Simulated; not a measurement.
FH5Si3

The calculation's input:

```
crystal:
  periodic: [false, false, false]
  atoms:
    - {symbol: F, position_ang: [-1.903983, 1.116964, -1.529745]}
    - {symbol: Si, position_ang: [-0.657753, 0.193389, -1.133337]}
    - {symbol: Si, position_ang: [1.096467, 0.757732, 0.258447]}
    - {symbol: Si, position_ang: [-0.389565, -0.996040, 0.827593]}
    - {symbol: H, position_ang: [-0.206278, -0.573200, -2.321783]}
    - {symbol: H, position_ang: [0.908759, 1.872799, 1.221031]}
    - {symbol: H, position_ang: [2.508964, 0.616278, -0.177605]}
    - {symbol: H, position_ang: [-0.091137, -2.450742, 0.821146]}
    - {symbol: H, position_ang: [-1.176974, -0.583682, 2.017253]}
basis:
  gaussian: {orbitals: def2-TZVPP}
hamiltonian: {xc: pbe0, dispersion: d4}
output: {orbitals: {seedname: orbitals}}
```

Command:

```sh
dft run in.yaml --threads 2 --pin off --events-out ev --progress --plain --max-ram 4352MiB
```

Geometry: PBE0-D4/def2-TZVP.

All numbers below come from RKS PBE0-D4/def2-TZVPP.

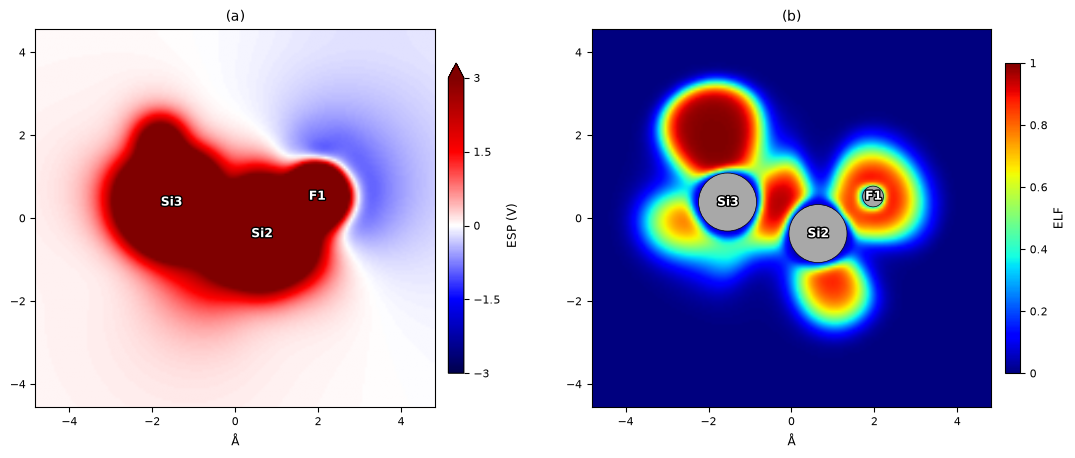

Figure 1. (a) electrostatic potential; (b) electron localisation function on the plane of atoms F1, Si2 and Si3. Grey discs cover the atomic cores in the ELF map.

### Interpret the plot.

- Atoms in the plane: F and Si.
- Si–F (1.60 Å): the ELF peaks at about 0.85 in the valence shell of F, 0.6 Å from its nucleus, and is about 0.55 at the midpoint.
- Si–Si (2.31 Å): the ELF peaks at about 0.90 between the atoms (a shared electron pair).
- The ELF also peaks beside F1, away from the bonds: lone-pair regions.
- In this plane, outside the dense part of the molecule, the potential is most negative (−0.9 V) near F1.

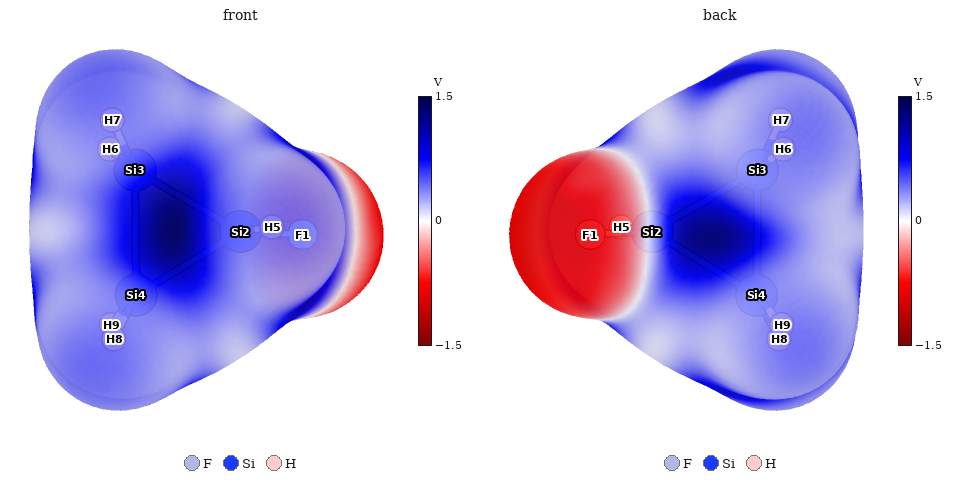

Figure 2. The electrostatic potential painted on the density surface at 0.002 e/bohr³, seen from the front and from behind; the colour scale runs from red (negative) to blue (positive).

### Where is the surface potential most negative and most positive?

The most negative region (about −0.9 V) lies over F1, the most positive (about +1.3 V) over Si2, Si3 and Si4.

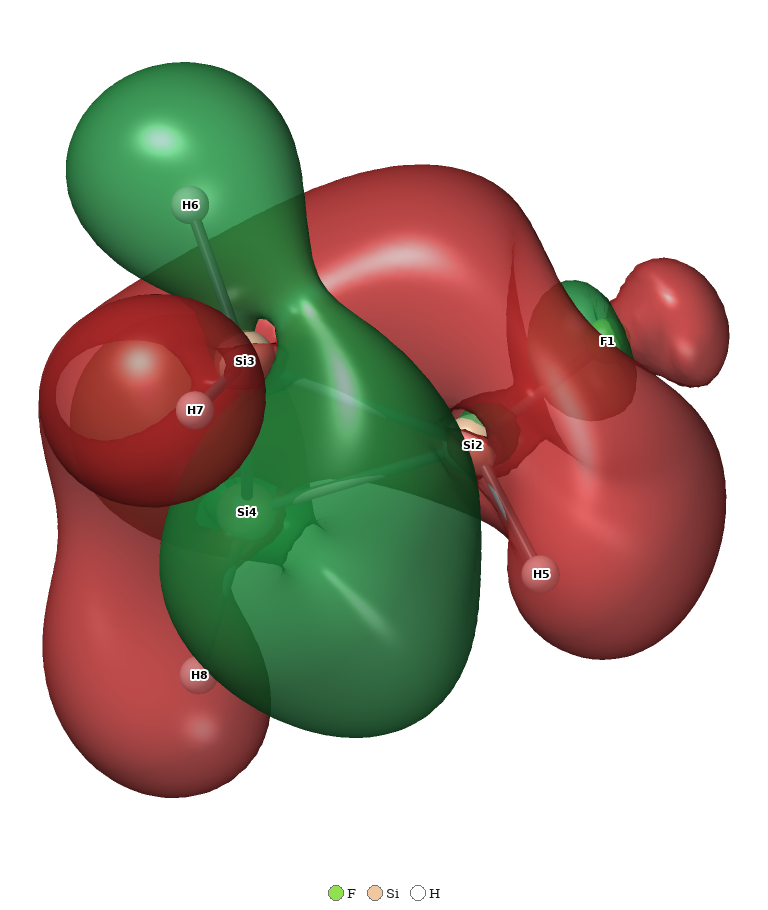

Figure 3. The LUMO at ±0.05 Å⁻³ᐟ² (green and red are the two phases), seen at an oblique angle.

### Describe this orbital and give its energy.

Its weight (Hirshfeld) is mainly on Si2 (about 30 %), Si3 (about 20 %) and Si4 (about 20 %). Its energy is −1.69 eV.

Timing: the PBE0-D4/def2-TZVPP single point behind this (9 atoms in its input) needed 3.7 s of wall time on 2 threads of Arm Neoverse V2. The host was shared, so the time is rough. The program was a development build.
